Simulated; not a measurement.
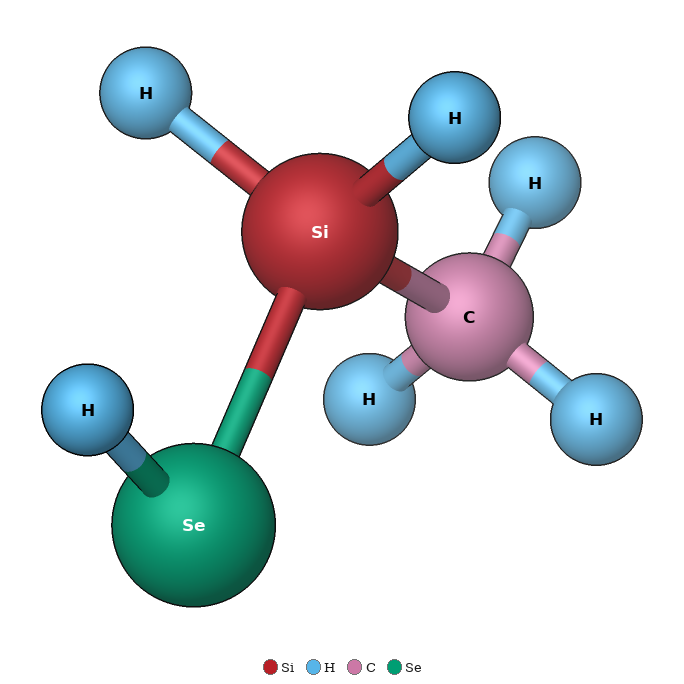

Ball-and-stick drawing of a structure.

Identify the structure.

The molecule is CH₆SeSi. Coordination: 1 Si tetrahedral; 1 C tetrahedral; 1 Se bent.

More results for the same structure follow; atom numbers are the same in all pictures, views and colours differ. Computed geometry: PBE0-D4/def2-TZVP optimisation.

### Shape

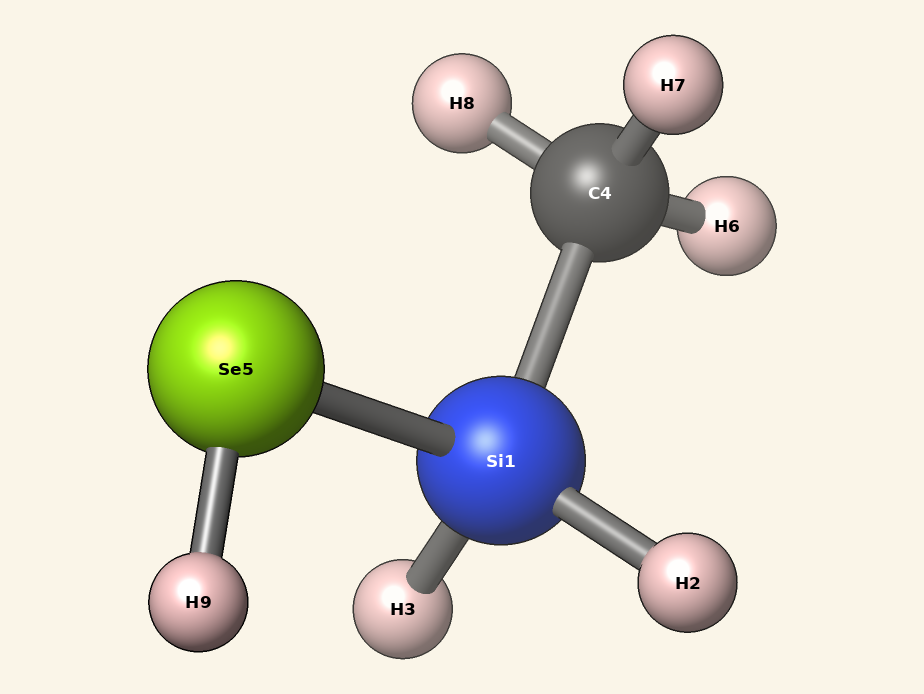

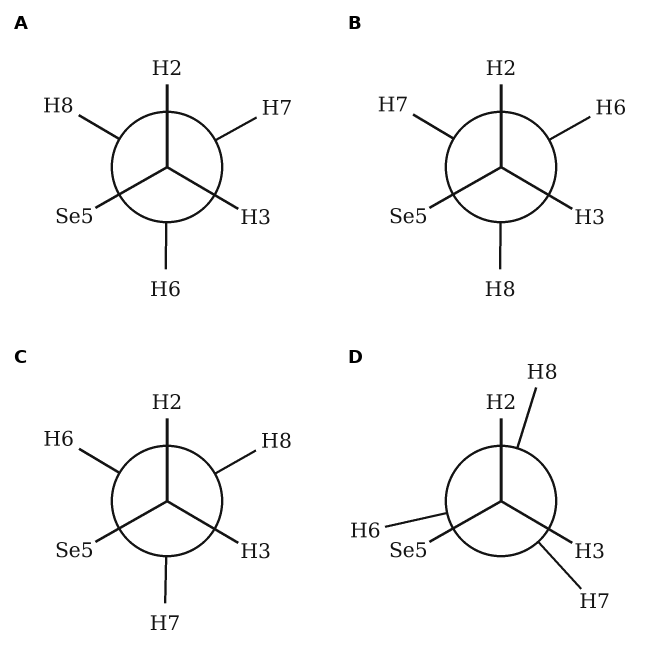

Distant atoms are faded towards the background colour. Bonds that would overlap in a projection are set slightly apart.

**Which Newman projection shows the view along Si1–C4, with Si1 in front?**

B. The torsion angle Se5–Si1–C4–H6 is 180°, antiperiplanar (anti).

### Vibrations

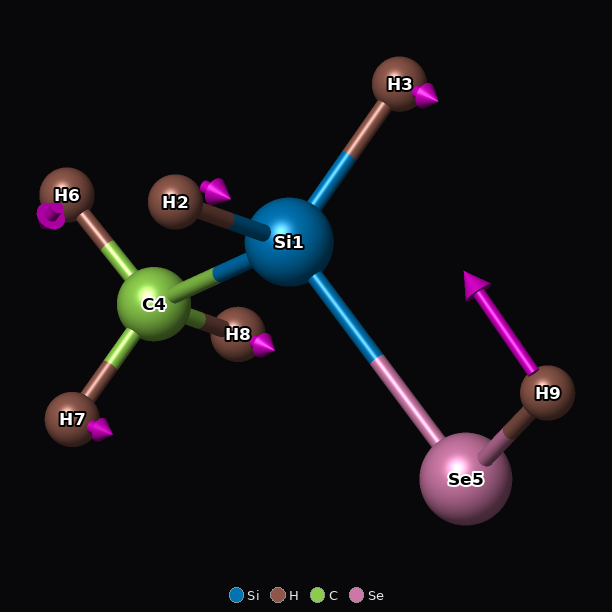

The arrows show one normal mode. Harmonic vibrations computed with RKS PBE0-D4/def2-TZVP at a stationary point of the same level.

**What kind of motion is it?**

Mostly H–Se–Si bending.

**Estimate its harmonic wavenumber.**

598 cm⁻¹; it is mode 6 of 21 counted from the lowest.

### Electronic properties

Properties computed with RKS PBE0-D4/def2-TZVPP.

What does the calculation give?

- HOMO energy (Kohn–Sham orbital): −6.91 eV
- LUMO energy (Kohn–Sham orbital): 0.03 eV
- HOMO–LUMO gap: 6.94 eV
- dispersion correction: −14.8 kJ/mol

### Charges

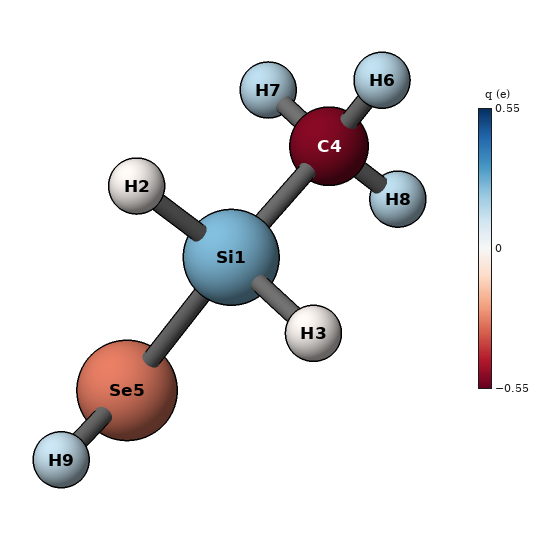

Atoms are coloured by their Mulliken charges. Method: RKS PBE0-D4/def2-TZVP.

**Which atom carries the highest charge (most positive or least negative)?**

Si1 (0.25 e).

**And the lowest?**

C4 (−0.51 e).

List the Mulliken charges.

```csv
atom,value (e)
Si1,0.25
H2,−0.02
H3,−0.02
C4,−0.51
Se5,−0.29
H6,0.15
H7,0.15
H8,0.15
H9,0.13
```

Mulliken values depend strongly on the basis set and can even reverse the polarity of a bond.

Wall-clock times with 9 atoms in the input: PBE0-D4/def2-TZVPP, 2.6 s; PBE0-D4/def2-TZVP relaxation, 14 s; PBE0-D4/def2-TZVP vibrational analysis, 2 min. They ran on 8 threads of Intel Xeon at 2.5 GHz. Launch command: `dft run in.yaml --threads 8 --pin off --events-out ev --progress --plain --max-ram 19148MiB`. The times give a sense of scale, and aren't a controlled comparison. The hosts were shared with other jobs. The program was a development build.
